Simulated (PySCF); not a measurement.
C$_{5}$H$_{2}$N$_{3}$O (SMILES [CH2]OC(C#N)(C#N)C#N) (doublet)

```json
{"atom": "C", "x (Å)": "1.8838", "y (Å)": "-0.0144", "z (Å)": "-0.1624"}
{"atom": "O", "x (Å)": "0.7494", "y (Å)": "-0.4541", "z (Å)": "-0.7543"}
{"atom": "C", "x (Å)": "-0.4884", "y (Å)": "-0.1099", "z (Å)": "-0.1300"}
{"atom": "C", "x (Å)": "-0.6079", "y (Å)": "1.3191", "z (Å)": "0.1863"}
{"atom": "N", "x (Å)": "-0.7145", "y (Å)": "2.4248", "z (Å)": "0.4449"}
{"atom": "C", "x (Å)": "-0.6735", "y (Å)": "-0.8636", "z (Å)": "1.1153"}
{"atom": "N", "x (Å)": "-0.7510", "y (Å)": "-1.4806", "z (Å)": "2.0717"}
{"atom": "C", "x (Å)": "-1.5910", "y (Å)": "-0.4547", "z (Å)": "-1.0320"}
{"atom": "N", "x (Å)": "-2.4601", "y (Å)": "-0.7115", "z (Å)": "-1.7223"}
{"atom": "H", "x (Å)": "2.7640", "y (Å)": "-0.5450", "z (Å)": "-0.4558"}
{"atom": "H", "x (Å)": "1.8946", "y (Å)": "0.8924", "z (Å)": "0.4127"}
```

Geometry: GFN2-xTB.

Level of theory: UKS B3LYP, pcH-1 on C H N O, non-relativistic, mean-field spin-orbit, GIAO (PySCF 2.14.0, density-fitted response routines).

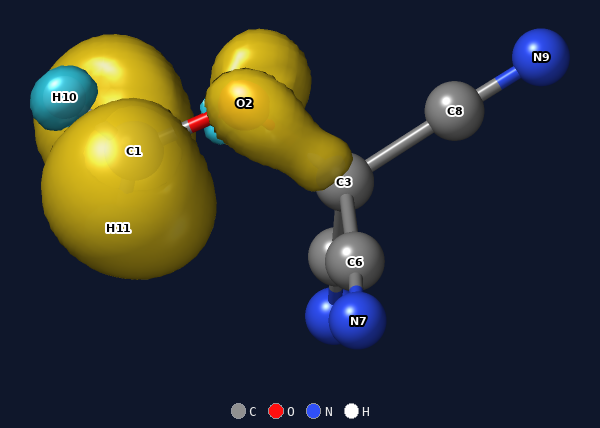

Figure 1. Isosurfaces of the spin density at +0.02 (yellow) and −0.02 e/Å³ (cyan), seen from one side.

Which atoms carry the spin?

The unpaired spin (1 electron) lies mostly on C1 (about 0.7) and O2 (about 0.2), in electrons by Hirshfeld's partition.

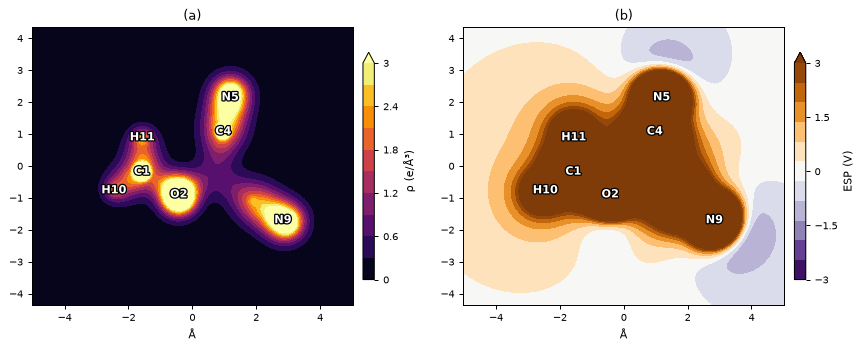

Figure 2. (a) total electron density; (b) molecular electrostatic potential on the plane of atoms O2, C1 and H11.

Interpret the plot.

- The section cuts through C, O, N and H sites.
- C–N (1.14 Å): the density is about 3.6 e/Å³ at the midpoint.
- C–O (1.35 Å): ρ at the midpoint is about 2.3 e/Å³.
- C–H (1.07 Å): the density is about 2.1 e/Å³ at the midpoint.
- In this plane, outside the dense part of the molecule, the potential is most negative (−1.3 V) near N9.

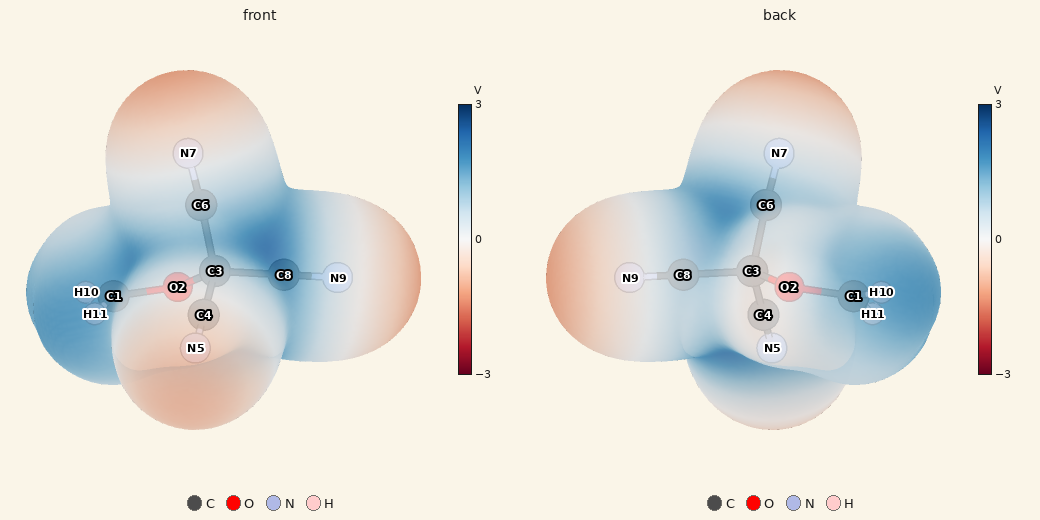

Figure 3. The molecular electrostatic potential painted on the density surface at 0.002 e/bohr³, seen from the front and from behind; the colour scale runs from red (negative) to blue (positive).

Which sites attract a positive test charge, and which a negative one?

A positive charge is drawn to the negative regions and a negative charge to the positive ones. The most negative region (about −1.1 V) lies over N7 and N9, the most positive (about +2.1 V) over C3, C4, C6 and C8.

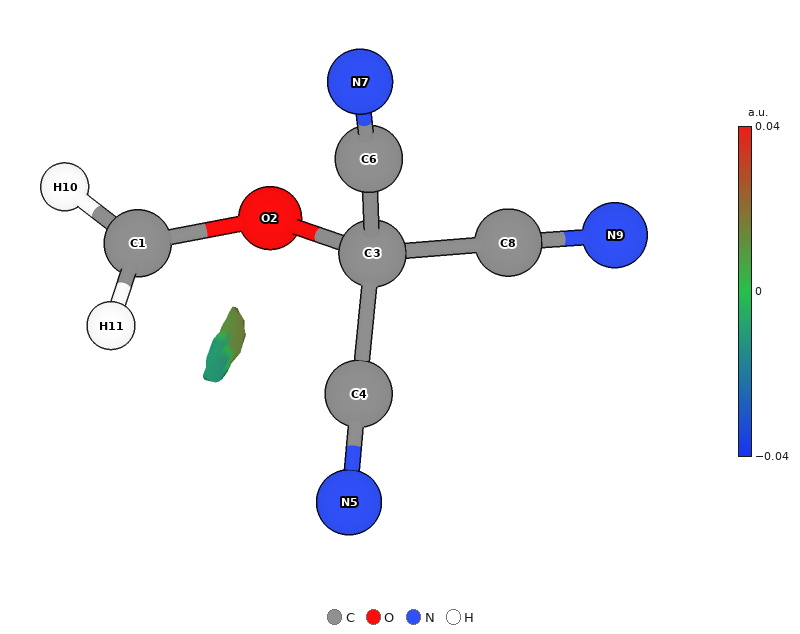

Figure 4. Non-covalent interaction (NCI) plot: the surface where the reduced density gradient is 0.5, for densities under 0.05 a.u., coloured by sign(λ₂)ρ; seen across its widest extent.

What holds or crowds the atoms apart from the covalent bonds?

Near H11, C4 and C1: mostly steric crowding (olive to red).

Time and hardware: the PySCF run behind this (11 atoms in its input) took 56 s on one thread of Arm Neoverse V1, with a peak memory of 0.9 GiB. The host was shared with other jobs.
